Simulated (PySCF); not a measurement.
# triplet SnCl2 at 6 levels

Wanted: a comparison of 6 runs (UPBE0/STO-3G, UMP2/STO-3G, NEVPT2(4,4)/STO-3G, UCISD/STO-3G, ROCCSD(T)/STO-3G, UCCSD(T)/STO-3G) of triplet SnCl2. Input form: a Python script.

The results are computed with PySCF 2.14.0.

12 further runs of the same task are left out: 3 that didn't finish, 9 set aside as unsound or not needed.

## (1) The system as given

SnCl2: 3 atoms, total charge 0, spin state triplet. As SMILES of the parent species, `[Cl][Sn][Cl]`. The shape is that of a PBE0-D4/def2-TZVP optimisation. That shape belongs to the parent species and isn't relaxed for this state.

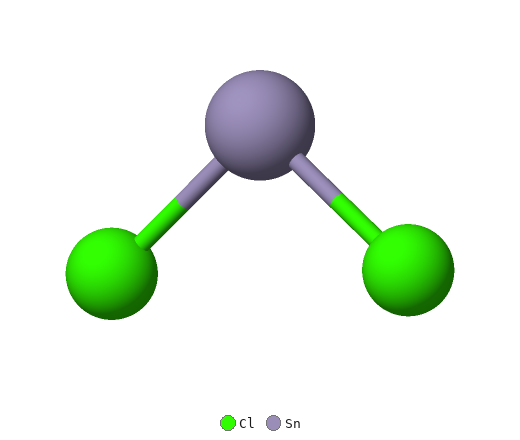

The structure, seen from a chosen angle (chlorine green, tin purple).

## (2) A single-point energy at UPBE0/STO-3G (run 1)

Contents of job.py:

```python
from pyscf import gto, dft

system = gto.M(
    atom='''
Cl     2.181122     2.306789     1.428633
Sn    -1.505923     0.980579    -0.711671
Cl    -0.695797    -3.410011    -0.741906
''',
    verbose=3,
    max_memory=1860,
    spin=2,
    basis='sto-3g',
    unit='bohr',
)

ks = dft.UKS(system, xc='pbe0')
ks.grids.level = 5
ks.conv_tol = 1e-10
ks.kernel()
if not ks.converged:
    ks = ks.newton().run(ks.mo_coeff, ks.mo_occ)

energy = ks.e_tot
print('E = %.10f Eh' % energy)
```

Launch:

```bash
$ OMP_NUM_THREADS=1 python job.py
```

What it wrote:

```text
WARN: HOMO -0.426946309779035 >= LUMO -0.568758822095534

WARN: HOMO -0.0863957009352398 >= LUMO -0.0972294059500338

converged SCF energy = -6875.19234192808  <S^2> = 2.0015892  2S+1 = 3.0010593
E = -6875.1923419281 Eh
```

Wall time 2.6 s (1 thread of AMD EPYC 9R45 (Zen 5), shared host); peak memory 0.27 GiB.

## (3) The energy at UMP2/STO-3G (run 2)

Contents of input.py:

```python
from pyscf import gto, mp

molecule = gto.M(
    atom=[
    ('Cl', (1.154200, 1.220700, 0.756000)),
    ('Sn', (-0.796900, 0.518900, -0.376600)),
    ('Cl', (-0.368200, -1.804500, -0.392600)),
],
    basis='sto-3g',
    verbose=3,
    spin=2,
    charge=0,
    max_memory=1860,
)

mf = molecule.UHF()
mf.conv_tol = 1e-10
mf.kernel()
if not mf.converged:
    mf = mf.newton().run(mf.mo_coeff, mf.mo_occ)

pt = mp.MP2(mf, frozen=28).run()
etot = pt.e_tot
print('E(%s) = %.9f' % ('MP2', etot))
```

Launch:

```bash
$ OMP_NUM_THREADS=1 python input.py
```

What it wrote:

```text
WARN: HOMO -0.335714805481473 >= LUMO -0.560835407469862

converged SCF energy = -6872.53626240316  <S^2> = 2.0031561  2S+1 = 3.0021033
E(UMP2) = -6872.5545599209  E_corr = -0.0182975177347964
E(SCS-UMP2) = -6872.55624874334  E_corr = -0.0199863401768879
E(MP2) = -6872.554559921
```

It took 0.54 s on 1 thread of AMD EPYC 9R45 (Zen 5), shared host; peak memory 0.12 GiB.

Runs 3 to 4 aren't shown in full; the table further down has their settings and results.

## (4) A single-point energy at ROCCSD(T)/STO-3G (run 5)

Contents of job.py:

```python
from pyscf import gto, scf, cc

system = gto.M(
    atom='Cl 1.154200 1.220700 0.756000; Sn -0.796900 0.518900 -0.376600; Cl -0.368200 -1.804500 -0.392600',
    basis='sto-3g',
    charge=0,
    verbose=3,
    max_memory=1860,
    spin=2,
)

mf = scf.ROHF(system)
mf.conv_tol = 1e-10
mf.kernel()
if not mf.converged:
    mf = mf.newton().run(mf.mo_coeff, mf.mo_occ)

mycc = cc.CCSD(mf, frozen=28)
mycc.kernel()
e_t = mycc.ccsd_t()
etot = mycc.e_tot + e_t
print('E(%s) = %.9f' % ('CCSD(T)', etot))
```

Launch:

```bash
$ OMP_NUM_THREADS=1 python job.py
```

What it wrote:

```text
converged SCF energy = -6872.53572512193

WARN: RCCSD method does not support ROHF method. ROHF object is converted to UHF object and UCCSD method is called.

E(UCCSD) = -6872.562064053275  E_corr = -0.0263389313471479
UCCSD(T) correction = -0.00081344891596758
E(CCSD(T)) = -6872.562877502
```

Run time: 0.64 s. Hardware: 1 thread of AMD EPYC 9R45 (Zen 5), shared host; peak memory 0.12 GiB.

## (5) The energy at UCCSD(T)/STO-3G (run 6)

Contents of calc.py:

```python
from pyscf import gto, scf, cc

mol = gto.M(
    atom='''
Cl     1.154200     1.220700     0.756000
Sn    -0.796900     0.518900    -0.376600
Cl    -0.368200    -1.804500    -0.392600
''',
    spin=2,
    max_memory=1860,
    charge=0,
    basis='sto-3g',
    verbose=4,
)

mf = scf.UHF(mol)
mf.conv_tol = 1e-10
mf.kernel()
if not mf.converged:
    mf = mf.newton().run(mf.mo_coeff, mf.mo_occ)

mycc = cc.CCSD(mf, frozen=28)
mycc.kernel()
e_t = mycc.ccsd_t()
e_tot = mycc.e_tot + e_t
print(f'total energy: {e_tot:.8f} hartree')
```

Launch:

```bash
$ OMP_NUM_THREADS=1 python calc.py
```

What it wrote:

```text
PySCF version 2.14.0

[INPUT] num. atoms = 3
[INPUT] num. electrons = 84
[INPUT] charge = 0
[INPUT] spin (= nelec alpha-beta = 2S) = 2
[INPUT] symmetry False subgroup None
[INPUT] Mole.unit = angstrom
[INPUT] Symbol           X                Y                Z      unit          X                Y                Z       unit  Magmom
[INPUT]  1 Cl     1.154200000000   1.220700000000   0.756000000000 AA    2.181121892973   2.306788680257   1.428632950171 Bohr   0.0
[INPUT]  2 Sn    -0.796900000000   0.518900000000  -0.376600000000 AA   -1.505922748666   0.980578886037  -0.711670858511 Bohr   0.0
[INPUT]  3 Cl    -0.368200000000  -1.804500000000  -0.392600000000 AA   -0.695797159065  -3.410010791778  -0.741906476504 Bohr   0.0

[... 27 lines left out ...]
WARN: HOMO -0.335714805481473 >= LUMO -0.560835407469862
[... 46 lines left out ...]
converged SCF energy = -6872.53626240316  <S^2> = 2.0031561  2S+1 = 3.0021033
[... 12 lines left out ...]
Init t2, MP2 energy = -0.0182975176656366
[... 14 lines left out ...]
UCCSD converged
[... 2 lines left out ...]
total energy: -6872.56290017 hartree
```

Run time: 0.6 s. Hardware: 1 thread of AMD EPYC 9R45 (Zen 5), shared host; peak memory 0.11 GiB.

## (6) All runs side by side

| run | level | integration grid | frozen core orbitals | energy (Eh) | dipole moment (D) of the reference | HOMO energy (eV) | LUMO energy (eV) | wall time |
| --- | --- | --- | --- | --- | --- | --- | --- | --- |
| 1 | UPBE0/STO-3G | 5 | – | -6875.192342 | 4.55 | -2.90 | -2.81 | 2.6 s |
| 2 | UMP2/STO-3G | – | 28 | -6872.554560 | 5.88 | -5.71 | 1.40 | 0.54 s |
| 3 | NEVPT2(4,4)/STO-3G | – | – | -6872.557439 | 5.88 | – | – | 2 s |
| 4 | UCISD/STO-3G | – | 28 | -6872.561996 | 5.88 | -5.71 | 1.40 | 0.52 s |
| 5 | ROCCSD(T)/STO-3G | – | 28 | -6872.562878 | 5.88 | – | – | 0.64 s |
| 6 | UCCSD(T)/STO-3G | – | 28 | -6872.562900 | 5.88 | -5.71 | 1.40 | 0.6 s |

## (7) What came out

| quantity | value |
| --- | --- |
| run 6: total energy | -6872.56290 Eh |
| run 6: dipole moment (Hartree–Fock density) | 5.88 D |
| run 6: HOMO energy (Hartree–Fock orbitals) (highest over α and β) | -5.71 eV |
| run 6: LUMO energy (Hartree–Fock orbitals) (lowest over α and β) | 1.40 eV |
| run 6: correlation energy (28 core orbitals frozen) | -26.6 mEh |
| run 6: (T) correction | -0.82 mEh |
| run 6: ⟨S²⟩ of the reference determinant | 2.003 |
| run 6: T1 diagnostic | 0.009 |

In runs 1, 2, 3, 4, 5, 6 the basis is minimal, so the values are rough. In runs 1, 2, 3, 4, 5, 6 relativity is left out where basis or elements ask for it. All runs together took 6.9 s, the longest 2.6 s.
